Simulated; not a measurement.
# Ionisation energy of CrI₃ monolayer

CrI₃ monolayer between vacuum on both sides (PBE-D3(BJ), 12 × 12 k-points in the plane). The curve is the electrostatic potential energy of an electron, averaged over planes parallel to the surface; zero is the valence edge.

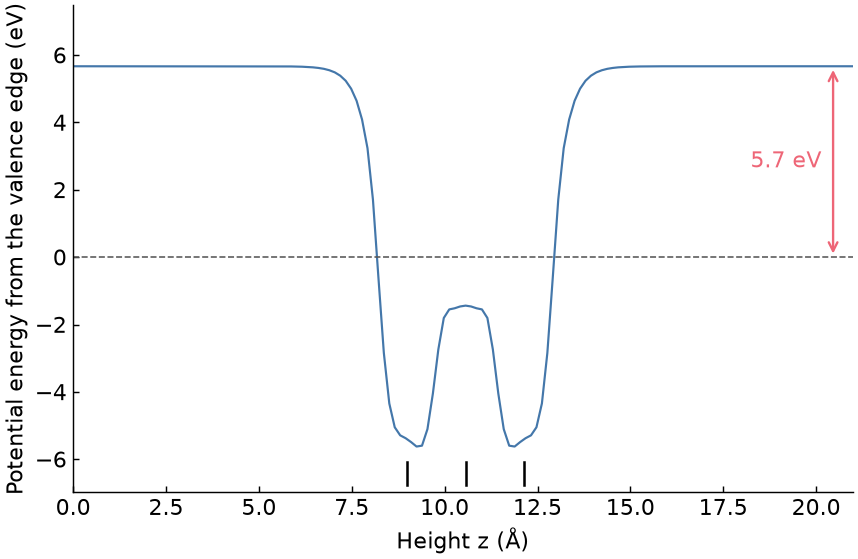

Away from the layers the potential is flat, and its height above the valence edge is the ionisation energy: 5.7 eV on both faces. The ticks at the foot mark the three atomic layers, 3.1 Å from the first to the last. Near the atoms the curve depends on how their cores are smoothed; only its flat parts count here. PBE puts the valence edge too high as a rule, so measured ionisation energies tend to be larger.

Values given without a source come from calculations.

Cost of the run (SCF, bands and DOS, PBE-D3(BJ), spin-polarised, CrI3, 8 atoms, k-mesh 12×12×1, cutoff 420 eV): 2.7 min of wall time on 4 threads of Intel Xeon Platinum 8259CL at 2.50GHz (Skylake/Cascade Lake), shared host.
